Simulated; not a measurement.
## Electronic structure of C2H3Al2Cl (SMILES C#[C][Al]([AlH2])[Cl]) in real space

Input

```
crystal:
  periodic: [false, false, false]
  atoms:
    - {symbol: C, position_ang: [0.270508, 1.559865, 2.333356]}
    - {symbol: C, position_ang: [0.230706, 1.215545, 1.172725]}
    - {symbol: Al, position_ang: [0.141854, 0.554874, -0.610931]}
    - {symbol: Al, position_ang: [-0.343150, -1.903045, -1.261264]}
    - {symbol: Cl, position_ang: [0.475403, 1.995515, -2.111630]}
    - {symbol: H, position_ang: [0.307681, 1.872063, 3.352907]}
    - {symbol: H, position_ang: [-0.407987, -2.342771, -2.786982]}
    - {symbol: H, position_ang: [-0.582816, -3.009146, -0.144080]}
basis:
  gaussian: {orbitals: def2-TZVPP}
hamiltonian: {xc: pbe0, dispersion: d4}
output: {orbitals: {seedname: orbitals}}
```

Command:

```sh
dft run in.yaml --threads 2 --pin off --events-out ev --progress --plain --max-ram 4352MiB
```

Geometry: PBE0-D4/def2-TZVP.

Computed with RKS PBE0-D4/def2-TZVPP.

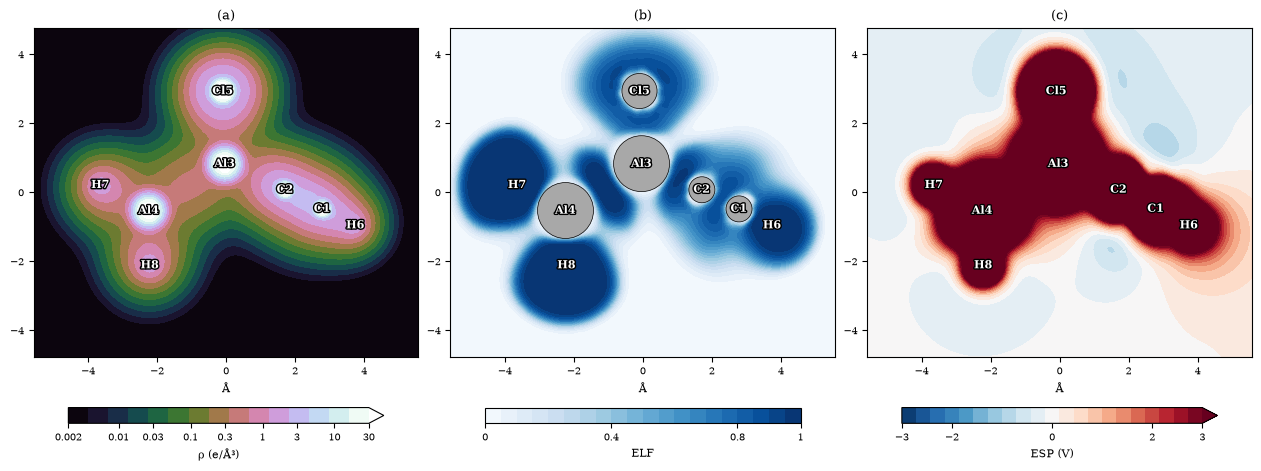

Figure 1. (a) total electron density; (b) ELF; (c) electrostatic potential on the molecular plane. Grey discs cover the atomic cores in the ELF map.

### What does the map show?

- The section cuts through C, Al, Cl and H sites.
- C–C (1.21 Å): the density is about 2.9 e/Å³ at the midpoint; the ELF peaks at about 0.90 between the atoms; a short, multiple covalent bond.
- C–Al (1.90 Å): ρ at the midpoint is about 0.74 e/Å³; the ELF peaks at about 0.95 between the atoms; a polar covalent bond.
- Al–Cl (2.11 Å): ρ at the midpoint is about 0.72 e/Å³; the ELF peaks at about 0.85 in the valence shell of Cl, 0.9 Å from its nucleus, and is about 0.80 at the midpoint.
- Al–Al (2.59 Å): ρ at the midpoint is about 0.4 e/Å³; the ELF peaks at about 1 between the atoms: a covalent bond.
- C–H (1.07 Å): the density is about 2.1 e/Å³ at the midpoint; the ELF climbs to about 1 towards the hydrogen, as it does in any bond to H; an ordinary covalent bond to hydrogen.
- The ELF also peaks beside Cl5, away from the bonds: lone-pair regions.
- In this plane, outside the dense part of the molecule, the potential is most negative (−1.0 V) near C2.

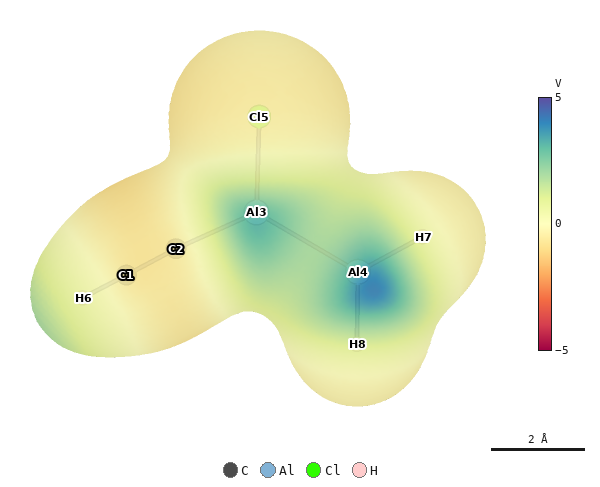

Figure 2. The electrostatic potential painted on the density surface at 0.002 e/bohr³, seen at a tilt; red is negative and blue positive.

### Where is the surface potential most negative and most positive?

The most negative region (about −0.9 V) lies over C1 and C2, the most positive (about +3.9 V) over Al4.

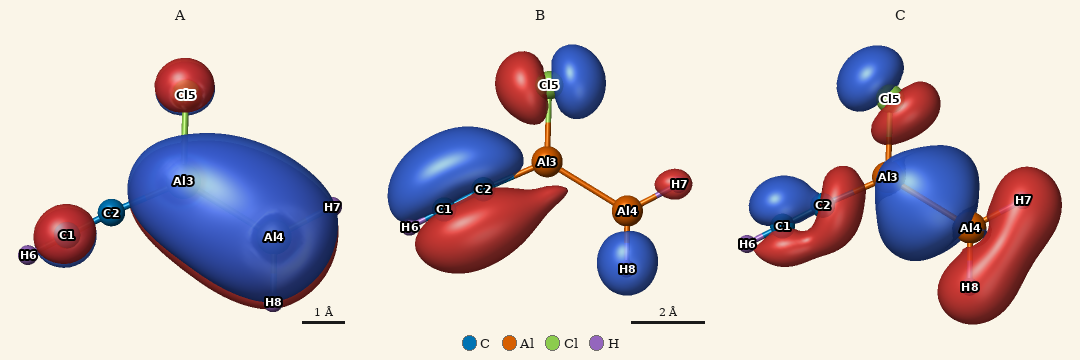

Figure 3. Three frontier orbitals at ±0.06 Å⁻³ᐟ² (blue and red are the two phases), in no order.

### Which picture is the HOMO−1, the HOMO and the LUMO?

B is the HOMO−1 (−8.37 eV). Its weight (Hirshfeld) is mainly on C1 (about 40 %), C2 (about 35 %) and Cl5 (about 10 %); it is symmetric in the molecular plane (an in-plane orbital: σ, lone-pair or in-plane π type). C is the HOMO (−7.40 eV). By Hirshfeld shares it lies mainly on Al4 (about 35 %), Al3 (about 30 %), Cl5 (about 10 %), H8 (about 5 %), C2 (about 5 %) and H7 (about 5 %); it is symmetric in the molecular plane (an in-plane orbital: σ, lone-pair or in-plane π type). A is the LUMO (−2.96 eV). It lies mainly on Al4 (about 50 %) and Al3 (about 35 %); it changes sign across the molecular plane (π type); π-bonding across Al3–Al4.

### What is the HOMO–LUMO gap?

4.44 eV between the orbital energies.

Timing: the PBE0-D4/def2-TZVPP single point behind this (8 atoms in its input) took 3.4 s of wall time on 2 threads of Intel Xeon Platinum 8488C. The host was shared, so the time is rough. The program was a development build.
